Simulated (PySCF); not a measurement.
# One shape, several levels: C2H6Cd (dimethylcadmium)

Aim: a comparison of 3 runs (HF/STO-3G, HF/def2-TZVP, CCSD(T)/def2-SVP) of C2H6Cd (dimethylcadmium). The job is set up through a Python script.

The results are computed with PySCF 2.14.0.

## 1. The system as given

The species is C2H6Cd (9 atoms), meant as a singlet with charge 0. SMILES: `[CH3][Cd][CH3]`. The coordinates come from a PBE0-D4/def2-TZVP relaxation.

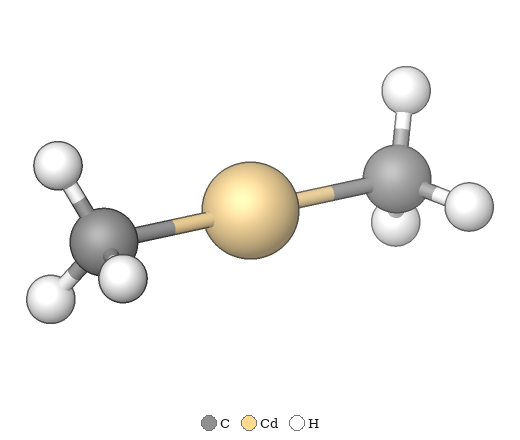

The structure, seen from a chosen angle (carbon grey, cadmium orange, hydrogen white).

## 2. Energy and gradient at HF/STO-3G (run 1)

Input file calc.py:

```python
import pyscf.grad
from pyscf import gto, scf

system = gto.M(
    atom='''
C       -1.073300       1.398600      -1.165600
Cd       0.000000       0.000000       0.000000
C        1.073300      -1.398600       1.165600
H       -1.960900       0.935500      -1.601600
H       -0.451400       1.779800      -1.978200
H       -1.393600       2.244300      -0.553500
H        0.598900      -2.381200       1.121000
H        2.098300      -1.496100       0.802100
H        1.108700      -1.082200       2.210200
''',
    verbose=4,
    spin=0,
    charge=0,
    max_memory=1860,
    basis='sto-3g',
)

hf = scf.RHF(system)
hf.conv_tol = 1e-10
hf.kernel()
if not hf.converged:
    hf = hf.newton().run(hf.mo_coeff, hf.mo_occ)

energy = hf.e_tot
print(f'total energy: {energy:.8f} hartree')
grad = hf.Gradients().kernel()
dip = hf.dip_moment()
pop, q = hf.mulliken_pop()
```

Run with:

```sh
$ OMP_NUM_THREADS=1 python calc.py
```

What it wrote:

```text
PySCF version 2.14.0

[... 61 lines left out ...]
converged SCF energy = -5489.91726198359
total energy: -5489.91726198 hartree
[... 11 lines left out ...]
Dipole moment(X, Y, Z, Debye):  0.00018,  0.00003, -0.00010
[... 53 lines left out ...]
charge of    8H =      0.01698
```

It took 4.5 s on 1 thread of Intel Xeon at 2.70GHz, shared host; peak memory 0.12 GiB.

## 3. Energy and forces at HF/def2-TZVP (core potential) (run 2)

Input file run.py:

```python
# [CH3][Cd][CH3]
from pyscf import gto, scf

molecule = gto.Mole()
molecule.atom = '''
C   -1.073300   1.398600  -1.165600
Cd   0.000000   0.000000   0.000000
C    1.073300  -1.398600   1.165600
H   -1.960900   0.935500  -1.601600
H   -0.451400   1.779800  -1.978200
H   -1.393600   2.244300  -0.553500
H    0.598900  -2.381200   1.121000
H    2.098300  -1.496100   0.802100
H    1.108700  -1.082200   2.210200
'''
molecule.max_memory = 1860
molecule.ecp = {'Cd': 'def2-svp'}
molecule.verbose = 4
molecule.basis = 'def2-tzvp'
molecule.spin = 0
molecule.charge = 0
molecule.build()

mf = scf.RHF(molecule)
mf.conv_tol = 1e-10
mf.kernel()
if not mf.converged:
    mf = mf.newton().run(mf.mo_coeff, mf.mo_occ)

e_final = mf.e_tot
print(f'total energy: {e_final:.8f} hartree')
grad = mf.nuc_grad_method().kernel()
mf.analyze()
```

Run with:

```sh
$ OMP_NUM_THREADS=1 python run.py
```

What it wrote:

```text
PySCF version 2.14.0

[... 88 lines left out ...]
MO #2   energy= -11.1861693740373  occ= 2
[... 16 lines left out ...]
MO #19  energy= -0.342447869348172 occ= 2
[... 16 lines left out ...]
MO #36  energy= 0.415032812534199  occ= 0
[... 16 lines left out ...]
MO #53  energy= 0.903945408349713  occ= 0
[... 16 lines left out ...]
MO #70  energy= 1.83905364579594   occ= 0
[... 16 lines left out ...]
MO #87  energy= 2.62490073494766   occ= 0
[... 16 lines left out ...]
MO #104 energy= 3.14660990144863   occ= 0
[... 16 lines left out ...]
MO #121 energy= 3.68785568889821   occ= 0
[... 16 lines left out ...]
MO #138 energy= 115.581329186078   occ= 0
[... 150 lines left out ...]
Dipole moment(X, Y, Z, Debye):  0.00021,  0.00007, -0.00016
```

It took 29 s on 1 thread of Intel Xeon at 2.70GHz, shared host; peak memory 0.47 GiB.

## 4. The energy at CCSD(T)/def2-SVP (core potential) (run 3)

Input file run.py:

```python
from pyscf import gto, cc

system = gto.Mole()
system.atom = '''
C   -1.073300   1.398600  -1.165600
Cd   0.000000   0.000000   0.000000
C    1.073300  -1.398600   1.165600
H   -1.960900   0.935500  -1.601600
H   -0.451400   1.779800  -1.978200
H   -1.393600   2.244300  -0.553500
H    0.598900  -2.381200   1.121000
H    2.098300  -1.496100   0.802100
H    1.108700  -1.082200   2.210200
'''
system.ecp = {'Cd': 'def2-svp'}
system.max_memory = 1860
system.basis = 'def2-svp'
system.verbose = 4
system.build()

mf = system.RHF()
mf.conv_tol = 1e-10
mf.kernel()
if not mf.converged:
    mf = mf.newton().run(mf.mo_coeff, mf.mo_occ)

mycc = cc.CCSD(mf, frozen=2)
mycc.kernel()
e_t = mycc.ccsd_t()
etot = mycc.e_tot + e_t
print('E = %.10f Eh' % etot)
dip = mf.dip_moment()
pop, q = mf.mulliken_pop()
```

Run with:

```sh
$ OMP_NUM_THREADS=1 python run.py
```

What it wrote:

```text
PySCF version 2.14.0

[... 63 lines left out ...]
converged SCF energy = -245.964208468885
[... 12 lines left out ...]
Init t2, MP2 energy = -246.651678794914  E_corr(MP2) -0.687470326028926
[... 12 lines left out ...]
CCSD converged
[... 3 lines left out ...]
Dipole moment(X, Y, Z, Debye):  0.00022,  0.00007, -0.00016
[... 99 lines left out ...]
charge of    8H =      0.03982
```

Run time: 57 s. Hardware: 1 thread of Intel Xeon at 2.70GHz, shared host; peak memory 0.63 GiB.

## 5. Overview of the runs

```tsv
run	level	core potential	task	energy (Eh)	dipole moment (D) of the reference	HOMO energy (eV)	LUMO energy (eV)	wall time
1	HF/STO-3G	–	gradient	-5489.917262	0.00	-7.33	8.92	4.5 s
2	HF/def2-TZVP (core potential)	def2-svp	gradient	-246.088376	0.00	-9.32	2.18	29 s
3	CCSD(T)/def2-SVP (core potential)	def2-svp	energy	-246.686904	0.00	-9.33	2.20	57 s
```

## 6. Summary of results

| quantity | value |
| --- | --- |
| run 3: total energy | -246.68690 Eh |
| run 3: dipole moment (Hartree–Fock density) | 0.00 D |
| run 3: HOMO energy (Hartree–Fock orbitals) | -9.33 eV |
| run 3: LUMO energy (Hartree–Fock orbitals) | 2.20 eV |
| run 3: HOMO–LUMO gap (Hartree–Fock orbitals) | 11.53 eV |
| run 3: correlation energy (2 core orbitals frozen) | -722.7 mEh |
| run 3: (T) correction | -18.97 mEh |
| run 3: T1 diagnostic | 0.011 |

**Reading.** Some runs of one species differ in core potentials or relativity; totals across that change don't compare. In run 1 the basis is minimal, so the values are rough. In run 1 relativity is left out where basis or elements ask for it. All runs together took 91 s, the longest 57 s.
